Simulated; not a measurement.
# SbPbBrO2: one candidate structure, part 2 of 2

Where does SbPbBrO2 go from the start given, KSO2F type (P2_1/m, No. 11)?

DFT PBE, scalar-relativistic, plane waves, PAW. Earlier steps stand in the parts before.

### Step 4. Full relaxation

The input, input.yaml:

```yaml
crystal:
  lattice:
    - [5.9824847645, 0.0, 0.0]
    - [0.0, 6.0466242176, 0.0]
    - [-2.2867383093, 0.0, 7.61623558]
  atoms:
    - { symbol: Sb, position: [0.7569788707, 0.75, 0.1582467141] }
    - { symbol: Sb, position: [0.2430211293, 0.25, 0.8417532859] }
    - { symbol: Pb, position: [0.8877116302, 0.75, 0.6098470564] }
    - { symbol: Pb, position: [0.1122883698, 0.25, 0.3901529436] }
    - { symbol: Br, position: [0.2182785355, 0.75, 0.1188686208] }
    - { symbol: Br, position: [0.7817214645, 0.25, 0.8811313792] }
    - { symbol: O, position: [0.8219341872, 0.975532064, 0.3400916844] }
    - { symbol: O, position: [0.1780658128, 0.475532064, 0.6599083156] }
    - { symbol: O, position: [0.1780658128, 0.024467936, 0.6599083156] }
    - { symbol: O, position: [0.8219341872, 0.524467936, 0.3400916844] }
basis:
  ecutwfc: 420
kpoints:
  mp_grid: { grid: [6, 6, 4] }
hamiltonian:
  xc: pbe
scf:
  occupations: { method: gaussian, width: 0.02 }
output:
  forces: true
  stress: true
  eigenvalues: true
relax:
  adjacent_minimum: "off"
  f_tol: 0.01
  max_steps: 80
  cell: { stress_tol: 0.05 }
```

The run is started by

```
dft run input.yaml --threads 1 --pin off --max-ram 2560MiB --backend cpu --events-out ev --progress --plain --runs-dir out
```

What it wrote:

```text
Warning: RAYON_NUM_THREADS=1 ignored (pool sized by the plan → 1); use --threads N
Engine: dft, aarch64-unknown-linux-gnu
Pseudopotentials: kind: paw
Pseudopotential: Sb, paw, valence charge 15, recommended cutoff 420 eV (normal), Sb.paw
Pseudopotential: Pb, paw, valence charge 14, recommended cutoff 420 eV (normal), Pb.paw
Pseudopotential: Br, paw, valence charge 7, recommended cutoff 420 eV (normal), Br.paw
Pseudopotential: O, paw, valence charge 6, recommended cutoff 420 eV (normal), O.paw
Functional definition: PBE
  parameter kappa = 0.804
  parameter beta = 0.06672455060314922
  exchange = pbe_x(kappa = kappa, mu = beta*pi^2/3)
  correlation = pbe_c(beta = beta)
Crystal: 10 atoms, lattice volume = 275.508 Å³
Basis set: ecut = 420 eV, 5379 PW (Γ), exchange–correlation on 80×90×108 points (8 copies of the dense FFT grid, shifted against one another)
Bands: 58, of which v1, the nominal top of the filled ones, is band 48 counted from 1 (47 counted from 0)
Symmetry: 4 space group operations
Space group: P21/m (ITA 11), of the structure as read, at distance tolerance 6.5e-5 Å
k-points: 56 of 144
Non-local potential: Sb, projectors of the file, l = 0: 2, l = 1: 2, l = 2: 2, l = 3: 2
Non-local potential: Pb, projectors of the file, l = 0: 2, l = 1: 2, l = 2: 2, l = 3: 2
Non-local potential: Br, projectors of the file, l = 0: 2, l = 1: 2, l = 2: 2
Non-local potential: O, projectors of the file, l = 0: 2, l = 1: 2, l = 2: 1
PAW form: soft (Blöchl's): semilocal exchange-correlation on the pseudo side does not see the compensation charge
PAW one-centre angular grid: Sb, 590 points (default); XC on 64 Gauss nodes
PAW one-centre angular grid: Pb, 590 points (default); XC on 64 Gauss nodes
PAW one-centre angular grid: Br, 110 points (default); XC on 64 Gauss nodes
PAW one-centre angular grid: O, 110 points (default); XC on 64 Gauss nodes
Initial density: superposition of atomic densities (neutral atoms: chi_scale 0, normalization atom), corrected by the library's trained network
Initial wavefunctions: pseudopotential atomic-orbital guess
Functional: x = pbe(κ = 0.804, μ = 0.2195149727645171), c = pbe(β = 0.06672455060314922)
SCF iter   1: F=—  HF=-44618.815341 eV  |F-HF|=—  |Δ(HF+E_count)|=         —  Δρ=2.04e-3  dr2=1.72e-2  ethr=1.77e-3  ⟨swp⟩=7.0  Hψ=13926  notcnv=0  defer=1
preconditioner: auto → Resta (q_TF=auto, 2.289 Å⁻¹)  ε∞=3.3  [insulator: Δε(μ)=1.948 eV  Ē_g=12.752 eV  σ=0.020 eV  W_gap=1.00  n_scr=50 (ndim 8)  ℏωp=19.5 eV  f_vac=0.171  D(μ)=0.00/eV (n_scr^D=0)  ε∞_Penn≈3.3]
SCF iter   2: F=—  HF=-44618.814230 eV  |F-HF|=—  |Δ(HF+E_count)|=   1.11e-3  Δρ=1.24e-3  dr2=3.31e-3  ethr=1.79e-5  ⟨swp⟩=3.0  Hψ=7095  notcnv=0  defer=194
SCF iter   3: F=—  HF=-44618.814202 eV  |F-HF|=—  |Δ(HF+E_count)|=   2.76e-5  Δρ=4.92e-4  dr2=1.09e-3  ethr=3.45e-6  ⟨swp⟩=2.0  Hψ=4862  notcnv=0  defer=194
SCF iter   4: F=—  HF=-44618.814376 eV  |F-HF|=—  |Δ(HF+E_count)|=   1.74e-4  Δρ=1.92e-4  dr2=1.33e-4  ethr=1.13e-6  ⟨swp⟩=2.0  Hψ=4123  notcnv=0  defer=194
SCF iter   5: F=—  HF=-44618.814433 eV  |F-HF|=—  |Δ(HF+E_count)|=   5.73e-5  Δρ=6.25e-5  dr2=1.74e-5  ethr=1.39e-7  ⟨swp⟩=2.0  Hψ=4284  notcnv=0  defer=194
SCF iter   6: F=—  HF=-44618.814458 eV  |F-HF|=—  |Δ(HF+E_count)|=   2.43e-5  Δρ=1.52e-5  dr2=1.29e-6  ethr=1.81e-8  ⟨swp⟩=2.0  Hψ=4284  notcnv=0  defer=194
SCF iter   7: F=-44618.814459 eV  HF=-44618.814459 eV  |F-HF|=1.21e-7  |Δ(HF+E_count)|=   1.71e-6  Δρ=5.06e-6  dr2=9.12e-8  ethr=1.04e-10  ⟨swp⟩=10.2  Hψ=18070  notcnv=0
SCF 1 converged in 7 iterations: F = -44618.814459 eV  dr2 = 9.12e-8
relax step   1: F+E_penalty+E_count = -44618.81445940 eV  Δ(F+E_penalty+E_count) = +0.000e0 eV  max|allowed force component| = 3.970e-2 eV/Å  Δτ_max = 0.0000 Å  P = +0.063 GPa  Ω = 275.508 Å³  (7 SCF iters, dr2 threshold 1.00e-7 eV, accepted)
Crystal: 10 atoms, lattice volume = 276.068 Å³
Basis set: ecut = 420 eV, 5397 PW (Γ), exchange–correlation on 80×90×108 points (8 copies of the dense FFT grid, shifted against one another)
Initial density: handed on by an earlier stage of this run
Initial wavefunctions: those handed on with the density
iter 1 solved again at ethr=2.78e-6 eV; its pass at ethr=3.10e-3 eV (dr2=2.67e-3 eV) is discarded
SCF iter   1: F=—  HF=-44618.815811 eV  |F-HF|=—  |Δ(HF+E_count)|=         —  Δρ=1.37e-3  dr2=2.67e-3  ethr=2.78e-6  ⟨swp⟩=3.2  Hψ=16860  notcnv=0
preconditioner: auto → Resta (q_TF=auto, 2.288 Å⁻¹)  ε∞=3.3  [insulator: Δε(μ)=1.925 eV  Ē_g=12.730 eV  σ=0.020 eV  W_gap=1.00  n_scr=50 (ndim 8)  ℏωp=19.5 eV  f_vac=0.172  D(μ)=0.00/eV (n_scr^D=0)  ε∞_Penn≈3.3]
SCF iter   2: F=—  HF=-44618.815373 eV  |F-HF|=—  |Δ(HF+E_count)|=   4.38e-4  Δρ=6.57e-4  dr2=5.33e-4  ethr=2.78e-6  ⟨swp⟩=2.0  Hψ=3852  notcnv=0
SCF iter   3: F=—  HF=-44618.815406 eV  |F-HF|=—  |Δ(HF+E_count)|=   3.26e-5  Δρ=1.97e-4  dr2=8.37e-5  ethr=5.55e-7  ⟨swp⟩=3.0  Hψ=6314  notcnv=0
SCF iter   4: F=—  HF=-44618.815406 eV  |F-HF|=—  |Δ(HF+E_count)|=   5.33e-7  Δρ=1.40e-4  dr2=5.33e-5  ethr=8.72e-8  ⟨swp⟩=2.0  Hψ=5376  notcnv=0
SCF iter   5: F=—  HF=-44618.815399 eV  |F-HF|=—  |Δ(HF+E_count)|=   7.25e-6  Δρ=1.99e-5  dr2=1.13e-6  ethr=5.55e-8  ⟨swp⟩=2.0  Hψ=4341  notcnv=0
SCF iter   6: F=-44618.815400 eV  HF=-44618.815400 eV  |F-HF|=1.16e-7  |Δ(HF+E_count)|=   1.07e-6  Δρ=5.62e-6  dr2=9.34e-8  ethr=1.03e-10  ⟨swp⟩=5.2  Hψ=15877  notcnv=0
SCF 2 converged in 6 iterations: F = -44618.815400 eV  dr2 = 9.34e-8
relax step   2: F+E_penalty+E_count = -44618.81540016 eV  Δ(F+E_penalty+E_count) = -9.408e-4 eV  max|allowed force component| = 2.214e-2 eV/Å  Δτ_max = 0.0178 Å  P = +0.016 GPa  Ω = 276.068 Å³  energy of the carried Pulay correction = -6.626e-4 eV  (6 SCF iters, dr2 threshold 9.85e-8 eV, accepted)
Crystal: 10 atoms, lattice volume = 276.958 Å³
Basis set: ecut = 420 eV, 5419 PW (Γ), exchange–correlation on 80×90×108 points (8 copies of the dense FFT grid, shifted against one another)
iter 1 solved again at ethr=2.99e-6 eV; its pass at ethr=3.10e-3 eV (dr2=2.87e-3 eV) is discarded
SCF iter   1: F=—  HF=-44618.816404 eV  |F-HF|=—  |Δ(HF+E_count)|=         —  Δρ=1.40e-3  dr2=3.00e-3  ethr=2.99e-6  ⟨swp⟩=2.8  Hψ=17550  notcnv=0
preconditioner: auto → Resta (q_TF=auto, 2.287 Å⁻¹)  ε∞=3.3  [insulator: Δε(μ)=1.917 eV  Ē_g=12.729 eV  σ=0.020 eV  W_gap=1.00  n_scr=50 (ndim 8)  ℏωp=19.5 eV  f_vac=0.175  D(μ)=0.00/eV (n_scr^D=0)  ε∞_Penn≈3.3]
SCF iter   2: F=—  HF=-44618.816089 eV  |F-HF|=—  |Δ(HF+E_count)|=   3.15e-4  Δρ=7.07e-4  dr2=7.31e-4  ethr=2.99e-6  ⟨swp⟩=2.0  Hψ=3808  notcnv=0
SCF iter   3: F=—  HF=-44618.816177 eV  |F-HF|=—  |Δ(HF+E_count)|=   8.82e-5  Δρ=1.27e-4  dr2=4.39e-5  ethr=7.61e-7  ⟨swp⟩=2.9  Hψ=6027  notcnv=0
SCF iter   4: F=—  HF=-44618.816180 eV  |F-HF|=—  |Δ(HF+E_count)|=   2.68e-6  Δρ=3.11e-5  dr2=3.87e-6  ethr=4.58e-8  ⟨swp⟩=2.6  Hψ=5688  notcnv=0
SCF iter   5: F=—  HF=-44618.816182 eV  |F-HF|=—  |Δ(HF+E_count)|=   2.37e-6  Δρ=2.31e-5  dr2=1.54e-6  ethr=4.04e-9  ⟨swp⟩=2.0  Hψ=5404  notcnv=0
SCF iter   6: F=—  HF=-44618.816182 eV  |F-HF|=—  |Δ(HF+E_count)|=   3.37e-7  Δρ=1.72e-5  dr2=8.07e-7  ethr=1.61e-9  ⟨swp⟩=2.0  Hψ=5376  notcnv=0
SCF iter   7: F=-44618.816182 eV  HF=-44618.816182 eV  |F-HF|=5.92e-9  |Δ(HF+E_count)|=   1.62e-8  Δρ=4.74e-6  dr2=7.06e-8  ethr=7.75e-11  ⟨swp⟩=4.0  Hψ=13108  notcnv=0
SCF 3 converged in 7 iterations: F = -44618.816182 eV  dr2 = 7.06e-8
relax step   3: F+E_penalty+E_count = -44618.81618232 eV  Δ(F+E_penalty+E_count) = -7.822e-4 eV  max|allowed force component| = 1.737e-2 eV/Å  Δτ_max = 0.0344 Å  P = -0.013 GPa  Ω = 276.958 Å³  energy of the carried Pulay correction = -1.712e-3 eV  (7 SCF iters, dr2 threshold 7.44e-8 eV, accepted)
[... 12 lines left out ...]
relax step   4: F+E_penalty+E_count = -44618.81458204 eV  Δ(F+E_penalty+E_count) = +1.600e-3 eV  max|allowed force component| = 2.820e-2 eV/Å  Δτ_max = 0.0253 Å  P = -0.005 GPa  Ω = 278.650 Å³  energy of the carried Pulay correction = -3.700e-3 eV  (7 SCF iters, dr2 threshold 1.89e-8 eV, accepted)
[... 11 lines left out ...]
relax step   5: F+E_penalty+E_count = -44618.81541308 eV  Δ(F+E_penalty+E_count) = -8.310e-4 eV  max|allowed force component| = 6.078e-3 eV/Å  Δτ_max = 0.0138 Å  P = +0.006 GPa  Ω = 278.289 Å³  energy of the carried Pulay correction = -3.278e-3 eV  (6 SCF iters, dr2 threshold 4.97e-8 eV, accepted)
[... 10 lines left out ...]
relax step   6: F+E_penalty+E_count = -44618.81985284 eV  Δ(F+E_penalty+E_count) = -4.440e-3 eV  max|allowed force component| = 6.637e-3 eV/Å  Δτ_max = 0.0000 Å  P = +0.030 GPa  Ω = 278.289 Å³  stress off target by 8.35e-2 GPa  SCF on the basis re-selected at this cell (its energy is not comparable with the rows above)  (6 SCF iters)
[... 14 lines left out ...]
relax step   7: F+E_penalty+E_count = -44618.81933314 eV  Δ(F+E_penalty+E_count) = +5.197e-4 eV  max|allowed force component| = 7.223e-3 eV/Å  Δτ_max = 0.0164 Å  P = +0.022 GPa  Ω = 279.306 Å³  energy of the carried Pulay correction = -1.146e-3 eV  (8 SCF iters, dr2 threshold 1.74e-8 eV, accepted)
[... 13 lines left out ...]
relax step   8: F+E_penalty+E_count = -44618.81879499 eV  Δ(F+E_penalty+E_count) = +5.381e-4 eV  max|allowed force component| = 6.978e-3 eV/Å  Δτ_max = 0.0071 Å  P = +0.010 GPa  Ω = 279.878 Å³  energy of the carried Pulay correction = -1.820e-3 eV  (8 SCF iters, accepted)
[... 13 lines left out ...]
relax step   9: F+E_penalty+E_count = -44618.81850704 eV  Δ(F+E_penalty+E_count) = +2.880e-4 eV  max|allowed force component| = 4.438e-3 eV/Å  Δτ_max = 0.0029 Å  P = +0.001 GPa  Ω = 280.173 Å³  energy of the carried Pulay correction = -2.189e-3 eV  (8 SCF iters, accepted)
iter 1 solved again at ethr=3.55e-7 eV; its pass at ethr=3.10e-3 eV (dr2=3.41e-4 eV) is discarded
SCF iter   1: F=—  HF=-44618.820592 eV  |F-HF|=—  |Δ(HF+E_count)|=         —  Δρ=7.10e-5  dr2=1.20e-6  ethr=3.55e-7  ⟨swp⟩=4.5  Hψ=24489  notcnv=0
preconditioner: auto → Resta (q_TF=auto, 2.282 Å⁻¹)  ε∞=3.3  [insulator: Δε(μ)=1.963 eV  Ē_g=12.726 eV  σ=0.020 eV  W_gap=1.00  n_scr=50 (ndim 8)  ℏωp=19.3 eV  f_vac=0.181  D(μ)=0.00/eV (n_scr^D=0)  ε∞_Penn≈3.3]
SCF iter   2: F=—  HF=-44618.820872 eV  |F-HF|=—  |Δ(HF+E_count)|=   2.80e-4  Δρ=3.57e-5  dr2=4.25e-7  ethr=1.25e-9  ⟨swp⟩=2.4  Hψ=5717  notcnv=0
SCF iter   3: F=—  HF=-44618.820964 eV  |F-HF|=—  |Δ(HF+E_count)|=   9.20e-5  Δρ=1.50e-5  dr2=1.03e-7  ethr=4.43e-10  ⟨swp⟩=2.0  Hψ=4976  notcnv=0
SCF iter   4: F=—  HF=-44618.820980 eV  |F-HF|=—  |Δ(HF+E_count)|=   1.62e-5  Δρ=7.99e-7  dr2=6.66e-10  ethr=1.07e-10  ⟨swp⟩=2.0  Hψ=5376  notcnv=0
SCF iter   5: F=-44618.820980 eV  HF=-44618.820980 eV  |F-HF|=1.09e-10  |Δ(HF+E_count)|=   3.65e-9  Δρ=1.78e-7  dr2=6.20e-11  ethr=1.00e-12  ⟨swp⟩=6.3  Hψ=13582  notcnv=0
SCF 10 converged in 5 iterations: F = -44618.820980 eV  dr2 = 6.20e-11
relax step  10: F+E_penalty+E_count = -44618.82098022 eV  Δ(F+E_penalty+E_count) = -2.473e-3 eV  max|allowed force component| = 4.727e-3 eV/Å  Δτ_max = 0.0000 Å  P = +0.006 GPa  Ω = 280.173 Å³  stress off target by 2.80e-2 GPa  SCF on the basis re-selected at this cell (its energy is not comparable with the rows above)  (5 SCF iters)
basis re-selected at this cell: Δ(F+E_penalty+E_count) = -2.473e-3 eV, ΔP = +0.006 GPa vs the last step (what re-selecting the basis moved, of the pressure what is left beyond the Pulay correction that the steps carried, after the strain that the cell walked since its last selection, with what the two solves' SCF thresholds leave and, on support functions, any second-order correction that the steps lacked; it is no measure of the basis error at this ecutwfc). This SCF's stress stands 2.80e-2 GPa from its target on what of the cell is left free (relax.cell.stress_tol is 5.00e-2 GPa) and its largest allowed force component is 4.73e-3 eV/Å (relax.f_tol is 1.00e-2 eV/Å): within both
SCF converged after 5 iterations
Free energy (F): -44618.820980 eV
Harris-Foulkes:  -44618.820980 eV  (|F-HF|=1.09e-10)
Internal energy: -44618.820980 eV  (E = F + TS)
E sigma→0 (E₀):  -44618.820980 eV
Fermi energy:    4.630471 eV
--- Per-component energies (eV) ---
  E_band       = -847.538677
  E_kinetic    = 1948.416401
  E_local      = -10396.343918  (includes V_loc(G=0)·N_el)
  E_nonlocal   = 1760.918450
  E_hartree    = 4347.719119
  E_xc         = -1539.168685
  E_vxc        = -1035.778961  (∫ρ·V_xc dr)
  E_paw        = -35085.248087  (= ΣΔE_a)
  E_vpaw       = -1820.198616  (= ΣTr[D̂ρ^β])
  E_aug_tail   = 0.009674  (compensation charges beyond the density's cutoff)
  E_ewald      = -5655.123934
  E_smearing   = -0.000000  (= −TS)
  E_closure    = -0.000000  (closes the sum)
  Σ components = -44618.820980   (vs F -44618.820980, Δ=0.00e0)
--- Forces (eV/Å), atoms counted from 1 ---
  atom   1  Sb     0.00472744     0.00000000    -0.00295745
  atom   2  Sb    -0.00472744     0.00000000     0.00295745
  atom   3  Pb     0.00150379     0.00000000     0.00148581
  atom   4  Pb    -0.00150379     0.00000000    -0.00148581
  atom   5  Br    -0.00335166     0.00000000    -0.00018332
  atom   6  Br     0.00335166     0.00000000     0.00018332
  atom   7  O     -0.00008061     0.00255031     0.00218886
  atom   8  O      0.00008061     0.00255031    -0.00218886
  atom   9  O      0.00008061    -0.00255031    -0.00218886
  atom  10  O     -0.00008061    -0.00255031     0.00218886
  max |Σ_I F_I| component: 4.34e-19 eV/Å
--- Stress (GPa, compression-positive) ---
        0.010603       0.000000       0.019626
        0.000000       0.002854       0.000000
        0.019626       0.000000       0.005755
  P = ⅓ Tr σ = 0.0064 GPa (0.064 kbar)
--- Band table (eV; the first three rows and the last of 56) ---
  k-point 0: bands = ["-24.8874", "-24.8873", "-24.8270", "-24.8268", "-24.7726", "-24.7718", "-24.7356", "-24.7354", "-24.6192", "-24.6191", "-14.1762", "-14.0078", "-13.3467", "-13.2228", "-11.7925", "-11.7658", "-11.7645", "-11.7639", "-11.7193", "-11.7146", "-11.7041", "-11.5363", "-11.3832", "-11.1917", "-10.1850", "-10.0315", "-4.5312", "-4.0728", "-3.2370", "-1.8295", "-0.3937", "-0.2672", "0.0263", "0.0351", "0.6830", "0.9385", "1.3527", "1.4341", "1.6471", "1.9996", "2.0743", "2.2250", "2.2975", "2.4702", "2.6051", "2.7744", "2.7872", "3.2007", "7.3791", "7.4970", "7.7512", "8.1949", "8.3933", "8.5111", "8.7496", "8.9902", "9.0705", "9.5504"]
  k-point 1: bands = ["-24.8875", "-24.8872", "-24.8269", "-24.8268", "-24.7725", "-24.7719", "-24.7356", "-24.7354", "-24.6193", "-24.6191", "-14.1734", "-14.0101", "-13.3464", "-13.2232", "-11.7923", "-11.7659", "-11.7647", "-11.7638", "-11.7190", "-11.7146", "-11.7041", "-11.5405", "-11.3828", "-11.1918", "-10.1790", "-10.0337", "-4.5556", "-4.0525", "-3.2181", "-1.8425", "-0.3771", "-0.2258", "-0.1877", "0.2858", "0.4888", "0.9194", "1.4327", "1.6019", "1.6080", "1.9217", "2.1586", "2.2155", "2.2976", "2.4886", "2.6051", "2.7801", "2.7884", "3.1065", "7.3522", "7.4544", "7.6029", "8.0953", "8.2909", "8.5440", "8.7316", "8.9017", "9.3095", "9.3714"]
  k-point 2: bands = ["-24.8875", "-24.8871", "-24.8269", "-24.8268", "-24.7724", "-24.7721", "-24.7356", "-24.7354", "-24.6193", "-24.6191", "-14.1706", "-14.0125", "-13.3461", "-13.2237", "-11.7921", "-11.7659", "-11.7648", "-11.7638", "-11.7188", "-11.7146", "-11.7040", "-11.5448", "-11.3824", "-11.1920", "-10.1729", "-10.0360", "-4.5780", "-4.0345", "-3.1986", "-1.8559", "-0.3558", "-0.2776", "-0.1691", "0.3281", "0.4430", "0.8278", "1.4373", "1.6467", "1.9145", "1.9224", "1.9757", "2.1829", "2.2965", "2.5946", "2.6000", "2.7868", "2.7895", "2.9845", "7.2309", "7.3771", "7.6731", "7.9444", "8.2183", "8.6418", "8.7040", "8.7379", "9.1049", "9.6569"]
  k-point 55: bands = ["-24.8870", "-24.8870", "-24.8269", "-24.8269", "-24.7723", "-24.7723", "-24.7355", "-24.7355", "-24.6192", "-24.6192", "-14.0938", "-14.0938", "-13.2296", "-13.2296", "-11.7766", "-11.7766", "-11.7662", "-11.7662", "-11.7173", "-11.7173", "-11.6190", "-11.6190", "-11.3943", "-11.3943", "-10.1024", "-10.1024", "-4.2541", "-4.2541", "-2.9010", "-2.9010", "-0.2068", "-0.2068", "0.4778", "0.4778", "0.8336", "0.8336", "1.3150", "1.3150", "1.8925", "1.8925", "2.2102", "2.2102", "2.5277", "2.5277", "2.8524", "2.8524", "3.5396", "3.5396", "5.6473", "5.6473", "7.4646", "7.4646", "8.3936", "8.3936", "8.7083", "8.7083", "8.9401", "8.9401"]
--- Relaxed structure (8 steps of the walk, 8 accepted, 2 SCFs on fresh bases) ---
  F+E_penalty+E_count = -44618.82098022 eV   max|allowed force component| = 4.727e-3 eV/Å   (the final SCF, on the basis selected at the relaxed cell)
  cell:  # Å, volume = 280.1731 Å³
    - [5.970660613142794, -1.3161131216310152e-17, 0.11854493128309723]
    - [-1.3302234418678612e-17, 6.020988509211961, -1.304830999600428e-17]
    - [-2.1313004101734516, -1.1404755996781204e-17, 7.751250836744245]
  atoms:
    - { symbol: Sb, position: [0.7673427081843088, 0.7499999999999999, 0.16700978586487378] }
    - { symbol: Sb, position: [0.23265729181569153, 0.24999999999999997, 0.832990214135126] }
    - { symbol: Pb, position: [0.8840145574392558, 0.7499999999999999, 0.6093720869478472] }
    - { symbol: Pb, position: [0.1159854425607442, 0.24999999999999997, 0.3906279130521527] }
    - { symbol: Br, position: [0.22202553059038987, 0.7499999999999999, 0.11537125120629373] }
    - { symbol: Br, position: [0.7779744694096101, 0.24999999999999997, 0.8846287487937059] }
    - { symbol: O, position: [0.8269208862096986, 0.9764549767711647, 0.34533661122480724] }
    - { symbol: O, position: [0.17307911379030122, 0.4764549767711651, 0.6546633887751926] }
    - { symbol: O, position: [0.17307911379030122, 0.023545023228834745, 0.6546633887751926] }
    - { symbol: O, position: [0.8269208862096986, 0.5235450232288347, 0.34533661122480724] }
```

It took 7.9 min on 1 thread of Arm Neoverse V2, shared host; peak memory 0.92 GiB.

The steps of the relaxation:

```
step  energy from step 1 (eV/cell)  largest force component (eV/Å)  pressure (GPa)  volume (Å³)
   1                        0.0000                          0.0397            0.06       275.51
   2                       -0.0009                          0.0221            0.02       276.07
   3                       -0.0017                          0.0174           -0.01       276.96
   4                       -0.0001                          0.0282           -0.01       278.65
   5                       -0.0010                          0.0061            0.01       278.29
   6                       -0.0054                          0.0066            0.03       278.29
   7                       -0.0049                          0.0072            0.02       279.31
   8                       -0.0043                          0.0070            0.01       279.88
   9                       -0.0040                          0.0044            0.00       280.17
  10                       -0.0065                          0.0047            0.01       280.17
```

Step 1 is the start. Steps 6, 10 each repeat the geometry before them on a plane-wave basis chosen anew, so the energy can jump there without any move.

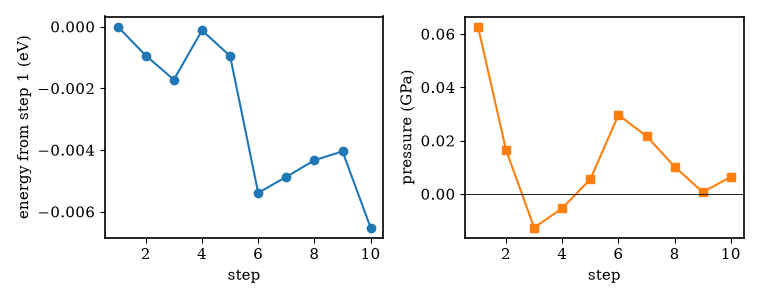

Energy and pressure along the relaxation.

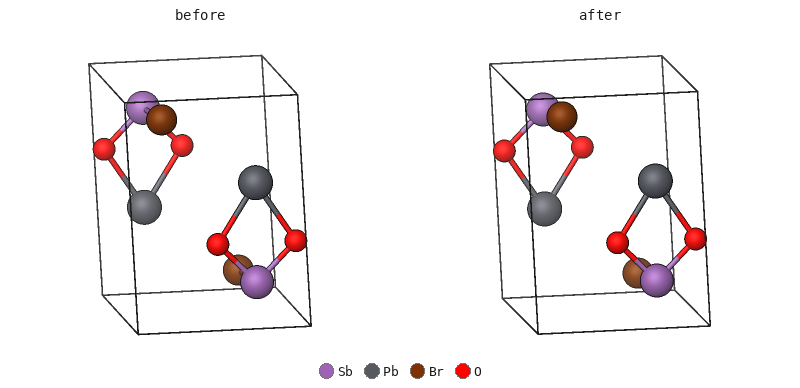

The structure before (left) and after (right) the relaxation, drawn at the same scale.

|  | before | after | change |
| --- | --- | --- | --- |
| a (Å) | 5.982 | 5.972 | -0.2 % |
| b (Å) | 6.047 | 6.021 | -0.4 % |
| c (Å) | 7.952 | 8.039 | +1.1 % |
| β (°) | 106.71 | 104.24 | -2.3 % |
| volume (Å³/atom) | 27.55 | 28.02 | +1.7 % |
| shortest distance (Å) | 1.944 | 1.947 | +0.1 % |
| space group (0.01 Å) | P2_1/m | P2_1/m | same |

The run keeps the 4 symmetry operations of the start, so it could not have lowered the symmetry.

### Step 5. Results

What follows sums up all 2 parts. Changes of volume or cell count from the first structure of part 1.

Formation energies count from the elements, computed with the same settings in runs not shown here.

```
                          quantity                                                                       value
                              cell  a = 5.972 Å, b = 6.021 Å, c = 8.039 Å, α = 90.00°, β = 104.24°, γ = 90.00°
                       space group                                                             P2_1/m (No. 11)
                            volume                                                               28.02 Å³/atom
                   gap on the mesh                                                                     1.96 eV
formation energy from the elements                                                              -1.078 eV/atom
```

In words: The space group stayed P2_1/m, and from the first guess the volume went from 21.54 to 28.02 Å³/atom. With -1.08 eV/atom it lies under the elements, which doesn't yet make it stable against other compounds of them. These runs have no spin-orbit coupling; with Pb, Sb it would split and shift bands. Where forces pass 15 eV/Å atoms stand far too close, the PAW spheres overlap strongly and those numbers are rough.

The gaps are Kohn-Sham values of a semilocal functional, not quasiparticle or optical gaps. Such gaps usually fall short of the measured ones; spin-orbit coupling, left out here, narrows gaps with Pb, Sb, so the two errors partly cancel.
